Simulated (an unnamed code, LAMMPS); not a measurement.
# Rapidly quenched Fe77P23 (at. %) (66 atoms): cheaper and dearer calculations compared, part 3 of 3

One fixed geometry of rapidly quenched Fe77P23 (at. %) (66 atoms) is solved on a ladder of settings. A setting counts as converged where the r.m.s. difference of forces stays under 1 % of the r.m.s. force.

unnamed code; Kohn-Sham DFT, PBE, PAW (set soft_2), plane waves.

The cell: 51 Fe and 15 P. The quench rate of 100 K/ps far exceeds what a furnace or splat quench reaches. The starting topology of bonds comes from the classical model.

So far. Step 6 (Cutoff 250 eV): Forces differ from the reference by 305 meV/Å r.m.s., 52 % of their size; the energy by +2277 meV/atom and the pressure by +10 GPa. The magnetic state differs (moment 116.8 against 109.4 μB, single sites by up to 0.3 μB), so this needn't be the setting's effect alone. Step 7 (Γ point alone): Forces differ from the reference by 70 meV/Å r.m.s., 12 % of their size; the energy by +5.3 meV/atom and the pressure by -0.49 GPa.

## (9) What the reference run shows

With the settings judged, the reference run is read for its physics.

Neighbours are counted within 3.38 Å (Fe-Fe), 3.08 Å (Fe-P).

Length of the force by element and coordination:

| element | coordination | atoms | mean length of the force (eV/Å) | spread | least | most |
| --- | --- | --- | --- | --- | --- | --- |
| Fe | all | 51 | 0.962 | 0.396 | 0.290 | 1.87 |
| Fe | 9 | 2 | 1.17 | 0.133 | 1.04 | 1.30 |
| Fe | 10 | 6 | 1.04 | 0.238 | 0.782 | 1.51 |
| Fe | 11 | 12 | 0.910 | 0.352 | 0.298 | 1.36 |
| Fe | 12 | 21 | 1.09 | 0.456 | 0.290 | 1.87 |
| Fe | 13 | 6 | 0.701 | 0.211 | 0.36 | 0.909 |
| Fe | 14 | 4 | 0.620 | 0.162 | 0.464 | 0.856 |
| P | all | 15 | 0.929 | 0.295 | 0.281 | 1.50 |
| P | 4 | 2 | 1.10 | 0.0773 | 1.03 | 1.18 |
| P | 5 | 4 | 1.01 | 0.314 | 0.644 | 1.50 |
| P | 6 | 4 | 0.873 | 0.0381 | 0.823 | 0.912 |
| P | 7 | 3 | 0.846 | 0.402 | 0.281 | 1.18 |
| P | 8 | 1 | 0.466 | 0 | 0.466 | 0.466 |
| P | 9 | 1 | 1.20 | 0 | 1.20 | 1.20 |

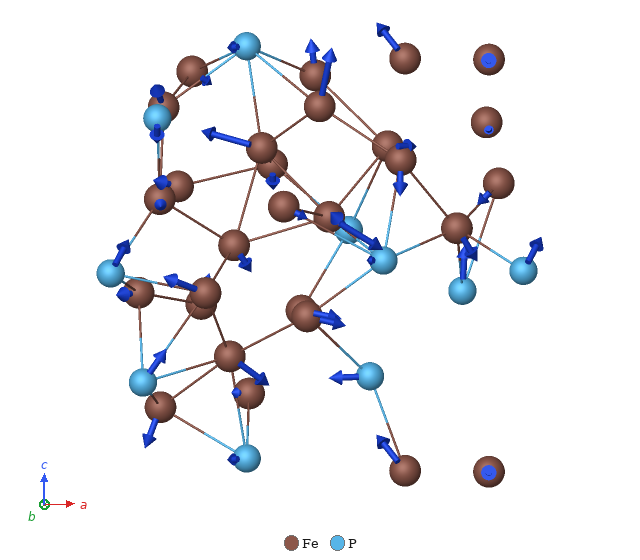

Forces as arrows; the longest in the cell is 1.87 eV/Å. Drawn is a slice 5 Å thick, seen along the normal of the ac plane. Bonds to atoms that aren't drawn are left out.

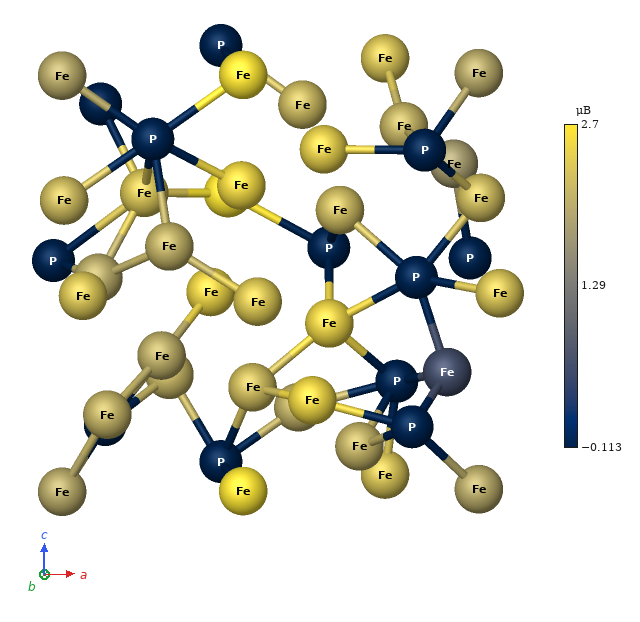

Atoms coloured by their magnetic moment. Drawn is a slice 5 Å thick, seen along the normal of the ac plane. Bonds to atoms that aren't drawn are left out.

Magnetic moments by element and coordination:

| element | coordination | atoms | mean moment (μB) | spread | least | most |
| --- | --- | --- | --- | --- | --- | --- |
| Fe | all | 51 | 2.17 | 0.319 | 0.622 | 2.70 |
| Fe | 9 | 2 | 2.48 | 0.0464 | 2.44 | 2.53 |
| Fe | 10 | 6 | 2.11 | 0.224 | 1.67 | 2.33 |
| Fe | 11 | 12 | 2.07 | 0.506 | 0.622 | 2.59 |
| Fe | 12 | 21 | 2.19 | 0.209 | 1.83 | 2.70 |
| Fe | 13 | 6 | 2.14 | 0.156 | 1.89 | 2.34 |
| Fe | 14 | 4 | 2.35 | 0.243 | 2.01 | 2.69 |
| P | all | 15 | -0.0926 | 0.0122 | -0.113 | -0.0708 |
| P | 4 | 2 | -0.112 | 2.0e-4 | -0.113 | -0.112 |
| P | 5 | 4 | -0.0938 | 0.0081 | -0.107 | -0.0856 |
| P | 6 | 4 | -0.0832 | 0.0081 | -0.0971 | -0.0777 |
| P | 7 | 3 | -0.0966 | 0.003 | -0.101 | -0.0944 |
| P | 8 | 1 | -0.0963 | 0 | -0.0963 | -0.0963 |
| P | 9 | 1 | -0.0708 | 0 | -0.0708 | -0.0708 |

States in the cell by windows of 1 eV, zero at the Fermi level; the larger projections on atomic orbitals stand beside the total:

| from (eV) | to (eV) | total up | total down | Fe d | P p | Fe s | P s |
| --- | --- | --- | --- | --- | --- | --- | --- |
| -18 | -13 | 0.0 | 0.0 | 0.0 | 0.0 | 0.0 | 0.0 |
| -13 | -12 | 0.4 | 0.7 | 0.0 | 0.0 | 0.4 | 0.7 |
| -12 | -11 | 5.6 | 5.7 | 0.6 | 0.3 | 3.0 | 7.3 |
| -11 | -10 | 7.6 | 7.7 | 1.3 | 0.5 | 2.1 | 11.3 |
| -10 | -9 | 1.4 | 0.9 | 0.2 | 0.1 | 0.3 | 1.8 |
| -9 | -8 | 0.0 | 0.0 | 0.0 | 0.0 | 0.0 | 0.0 |
| -8 | -7 | 0.1 | 0.0 | 0.0 | 0.0 | 0.1 | 0.0 |
| -7 | -6 | 5.7 | 4.0 | 1.0 | 2.6 | 5.4 | 0.6 |
| -6 | -5 | 14.6 | 10.1 | 6.4 | 10.2 | 7.1 | 0.6 |
| -5 | -4 | 28.9 | 13.5 | 23.0 | 11.6 | 6.5 | 0.6 |
| -4 | -3 | 55.1 | 18.2 | 55.5 | 10.4 | 5.4 | 0.6 |
| -3 | -2 | 63.1 | 32.9 | 80.2 | 7.9 | 4.7 | 0.6 |
| -2 | -1 | 66.8 | 48.6 | 103.0 | 5.0 | 3.2 | 0.6 |
| -1 | 0 | 46.9 | 44.3 | 80.2 | 4.8 | 2.6 | 0.8 |
| 0 | 1 | 18.9 | 47.2 | 53.6 | 6.7 | 2.7 | 0.7 |
| 1 | 2 | 12.8 | 63.8 | 63.0 | 7.2 | 3.1 | 0.7 |
| 2 | 3 | 9.1 | 28.3 | 22.6 | 7.2 | 3.9 | 0.5 |
| 3 | 4 | 6.9 | 11.3 | 5.7 | 3.7 | 4.2 | 0.4 |
| 4 | 5 | 8.4 | 7.9 | 2.8 | 2.1 | 4.9 | 0.4 |

The stored curve holds about 483 of the 891 electrons; the rest, give or take the few that broadening carries across the Fermi level, lie in deeper levels below its range.

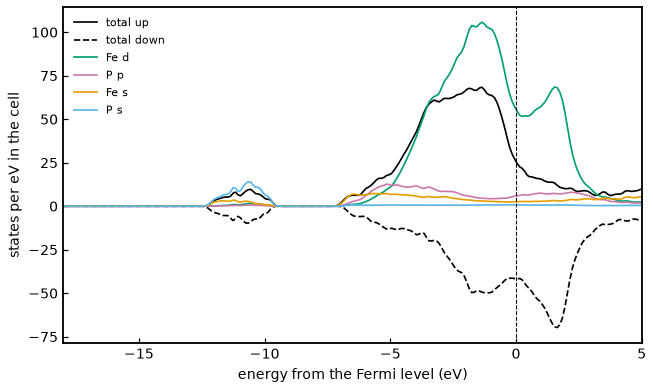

Total and projected density of states, with the broadening of the input. Down spins are drawn downwards.

The levels nearest the highest filled one (over half full), pooled over k-points and spins:

| level less the highest filled one (eV) | occupation |
| --- | --- |
| -0.0077 | 0.521 |
| -0.0056 | 0.516 |
| -0.0043 | 0.512 |
| -0.0028 | 0.509 |
| -0.001 | 0.504 |
| 0 | 0.502 |
| 0.0024 | 0.496 |
| 0.0078 | 0.482 |
| 0.008 | 0.482 |
| 0.0085 | 0.48 |
| 0.0124 | 0.471 |
| 0.0132 | 0.469 |

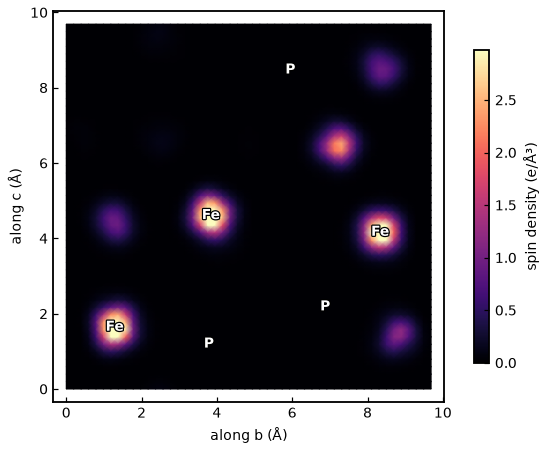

Spin density in the bc plane at fractional x = 0.076, with atoms of Fe and P within 0.2 Å of it. The map starts off the cell's origin, so that atoms lie inside it.

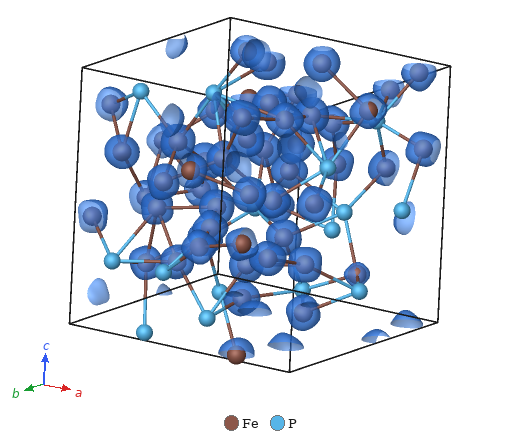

Surface of spin density = 0.53 e/Å³, which holds about 70 % of the integral of its size. Bonds to atoms that aren't drawn are left out.

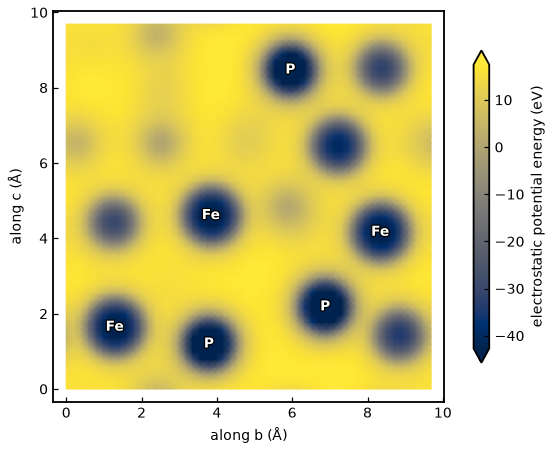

Electrostatic potential energy in the bc plane at fractional x = 0.076, with atoms of Fe and P within 0.2 Å of it. With pseudopotentials it is smooth inside the atoms' cores, unlike the true potential. The map starts off the cell's origin, so that atoms lie inside it.

The cell holds a total moment of 109 μB; no search proves this magnetic order the lowest. Within 0.4 eV of the Fermi level the largest share is Fe d (86 % of the projected weight).

## (10) Local order

Bonds and neighbours are counted at the geometry of the runs.

Density 6.05 g/cm³, 13.78 Å³ an atom.

g(r), total and by pair (bins of 0.2 Å):

| r (Å) | total | Fe-Fe | Fe-P | P-P |
| --- | --- | --- | --- | --- |
| 2.10 | 0.14 | 0.06 | 0.30 | 0.00 |
| 2.30 | 2.06 | 1.64 | 3.07 | 0.00 |
| 2.50 | 3.23 | 3.61 | 3.06 | 0.00 |
| 2.70 | 1.81 | 2.66 | 0.66 | 0.00 |
| 2.90 | 0.96 | 1.50 | 0.12 | 0.36 |
| 3.10 | 0.45 | 0.68 | 0.00 | 0.97 |
| 3.30 | 0.29 | 0.05 | 0.09 | 4.43 |
| 3.50 | 0.41 | 0.13 | 0.54 | 2.86 |
| 3.70 | 0.81 | 0.31 | 1.48 | 2.10 |
| 3.90 | 1.17 | 0.91 | 1.73 | 0.22 |
| 4.10 | 1.28 | 1.35 | 1.29 | 0.58 |
| 4.30 | 1.31 | 1.50 | 1.05 | 0.87 |
| 4.50 | 1.03 | 1.14 | 0.93 | 0.47 |
| 4.70 | 1.01 | 0.81 | 1.41 | 0.57 |

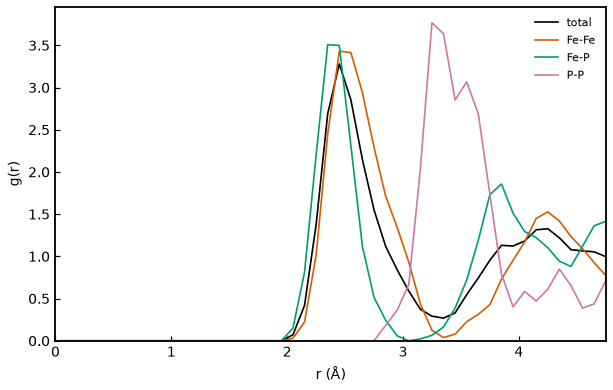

Pair distribution functions, lightly smoothed.

Bonds by pair of elements; cutoffs follow the first minimum of g(r), held within bounds set by covalent radii, and pairs that aren't listed don't count as bonded:

| pair A-B | cutoff (Å) | bonds | mean length (Å) | spread (Å) | shortest (Å) | B about A | A about B |
| --- | --- | --- | --- | --- | --- | --- | --- |
| Fe-Fe | 3.38 | 253 | 2.66 | 0.231 | 2.19 | 9.92 | 9.92 |
| Fe-P | 3.08 | 90 | 2.44 | 0.144 | 2.18 | 1.76 | 6 |

How many atoms have how many bonded neighbours:

| element | mean | 4 | 5 | 6 | 7 | 8 | 9 | 10 | 11 | 12 | 13 | 14 |
| --- | --- | --- | --- | --- | --- | --- | --- | --- | --- | --- | --- | --- |
| Fe | 11.7 | 0 | 0 | 0 | 0 | 0 | 2 | 6 | 12 | 21 | 6 | 4 |
| P | 6 | 2 | 4 | 4 | 3 | 1 | 1 | 0 | 0 | 0 | 0 | 0 |

Bond length by coordination (bonds to H left out):

| element | coordination | atoms | mean bond length (Å) |
| --- | --- | --- | --- |
| Fe | 9 | 2 | 2.61 |
| Fe | 10 | 6 | 2.55 |
| Fe | 11 | 12 | 2.61 |
| Fe | 12 | 21 | 2.63 |
| Fe | 13 | 6 | 2.65 |
| Fe | 14 | 4 | 2.72 |
| P | 4 | 2 | 2.45 |
| P | 5 | 4 | 2.39 |
| P | 6 | 4 | 2.45 |
| P | 7 | 3 | 2.43 |
| P | 8 | 1 | 2.44 |
| P | 9 | 1 | 2.57 |

First main peaks of g(r), for some of the pairs, lie near 2.5 Å (Fe-Fe), 2.4 Å (Fe-P) and 3.3 Å (P-P). With the cutoffs above, 41 % of Fe atoms have 12 and 27 % of P atoms have 5 and as many 6 bonded neighbours.

Local excerpt of 12 atoms (numbers count through the whole input) about Fe16, which has 11 bonded neighbours where the commonest count for Fe is 12; x, y, z are measured from there.

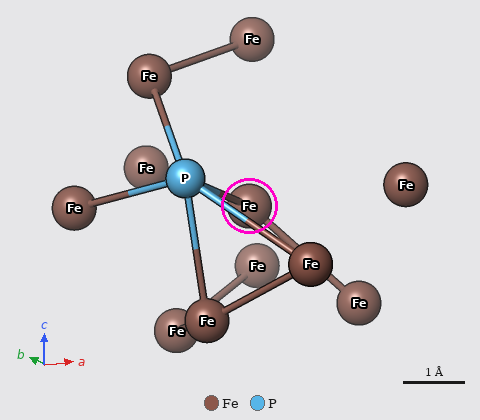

The atoms of the table, within 3.0 Å (arrows a, b, c point along x, y, z); some may hide others; the central atom is ringed.

| atom | x | y | z | distance (Å) | bonds | moment (μB) | Fx | Fy | Fz (eV/Å) |
| --- | --- | --- | --- | --- | --- | --- | --- | --- | --- |
| Fe16 | 0.00 | 0.00 | 0.00 | 0.00 | 11 | 2.59 | -0.11 | -0.14 | 0.84 |
| P59 | -1.71 | -1.39 | 0.82 | 2.35 | 8 | -0.10 | -0.34 | 0.32 | -0.05 |
| Fe40 | 1.65 | -0.72 | -1.61 | 2.42 | 14 | 2.37 | 0.69 | 0.51 | -0.05 |
| Fe39 | -0.91 | 2.25 | 0.32 | 2.45 | 12 | 2.70 | -0.03 | 1.12 | -0.34 |
| Fe45 | -0.96 | 0.83 | -2.15 | 2.50 | 14 | 2.32 | 0.05 | 0.38 | -0.56 |
| Fe46 | -1.36 | -1.48 | -1.57 | 2.55 | 12 | 1.97 | -1.60 | 0.87 | 0.41 |
| Fe9 | 0.95 | 1.98 | -1.40 | 2.60 | 11 | 2.46 | 1.17 | -0.48 | -0.17 |
| Fe44 | -1.51 | 0.66 | 2.16 | 2.72 | 13 | 2.34 | -0.29 | -0.22 | 0.04 |
| Fe23 | 1.97 | -1.97 | 0.56 | 2.84 | 9 | 2.44 | -0.67 | 0.72 | 0.85 |
| Fe19 | -2.84 | 0.65 | 0.05 | 2.92 | 13 | 2.02 | 0.36 | 0.16 | -0.25 |
| Fe33 | -0.10 | -2.90 | -0.47 | 2.94 | 12 | 2.23 | 0.28 | -0.64 | 1.65 |
| Fe50 | 0.64 | 1.45 | 2.49 | 2.96 | 9 | 2.53 | 0.93 | -0.46 | 0.02 |

The column of bonds counts only the pairs Fe-Fe within 3.38 Å, Fe-P within 3.08 Å; other neighbours, such as metal atoms beside each other in a compound, aren't counted, and periodic images can show an atom twice.

## (11) What came out

* free energy per atom: -3633.8260 eV/atom
* pressure: -6.802 GPa
* r.m.s. force component: 0.5922 eV/Å
* wall time of the 5 DFT runs: 1.7 h

In words: Tightening the reference moves its forces by 0.068 % with a cutoff of 500 eV, within the tolerance. No finished run tests a denser k-mesh on its own, so convergence there is open, and in a cell without a clear gap sampling can be the largest error. Of the other numerical variants, support functions low (0.19 %) stays within 1 % of the reference. Cutoff 250 eV (52 %) changed the magnetic state too, but an energy error of 2277 meV/atom shows a basis that is too small in any case. Γ point alone (12 %) can't be judged, since the magnetic state or the way of reaching it differed too. At 66 atoms the run with support functions low takes roughly 1.4 times the time of plane waves (whose run also made extra analyses, so the like-for-like ratio is larger), in 64 SCF cycles against 47. Differences between support functions and plane waves include what basis error the plane-wave run still has.

429 levels are partly filled, by over 2 % (on the run's k-points): no clear gap opens at this level. Levels of broken or missing bonds inside a gap of the host would look the same. The cell holds a total moment of 109 μB; no search proves this magnetic order the lowest. With the cutoffs above, 41 % of Fe atoms have 12 and 27 % of P atoms have 5 and as many 6 bonded neighbours.

**Limits.** In the spin-polarised runs the search for a state of lower energy was switched off. The force components of 0.59 eV/Å r.m.s. reflect the temperature of the frame as well as the gap between the generating potential and DFT. The run was spin polarised, started with 51 parallel moments, ending at 109.4 μB in the cell; that starting order needn't be the real material's, and it bears on forces, charges and levels. The pressure of -6.8 GPa is that of one thermal frame, in which the classical model's bond lengths enter as well as the volume, without the kinetic term.

Measured cost of this study's runs, whether or not they are used above (Fe17P5, 66 atoms), on shared hosts:

| program | run | level | k-mesh | cutoff | hardware | wall time |
| --- | --- | --- | --- | --- | --- | --- |
| unnamed code | SCF and DOS | PBE, spin-polarised | 2×2×2 | 420 eV | 4 threads of Arm Neoverse V1 | 24 min |
| unnamed code | SCF | PBE, low-accuracy support functions, spin-polarised | 2×2×2 | 420 eV | 4 threads of Arm Neoverse V1 | 33 min |
| unnamed code | SCF and DOS | PBE, spin-polarised | 2×2×2 | 500 eV | 4 threads of Arm Neoverse V1 | 31 min |
| unnamed code | SCF and DOS (altered settings) | PBE, spin-polarised | 2×2×2 | 250 eV | 4 threads of Arm Neoverse V1 | 12 min |
| unnamed code | SCF and DOS (altered settings) | PBE, spin-polarised | 1×1×1 | 420 eV | 4 threads of Arm Neoverse V1 | 3.7 min |

[Hosts, paths, dates, database ids (printed as entryN), source tags and the programs' standing remarks are cut or masked in the printed files.]
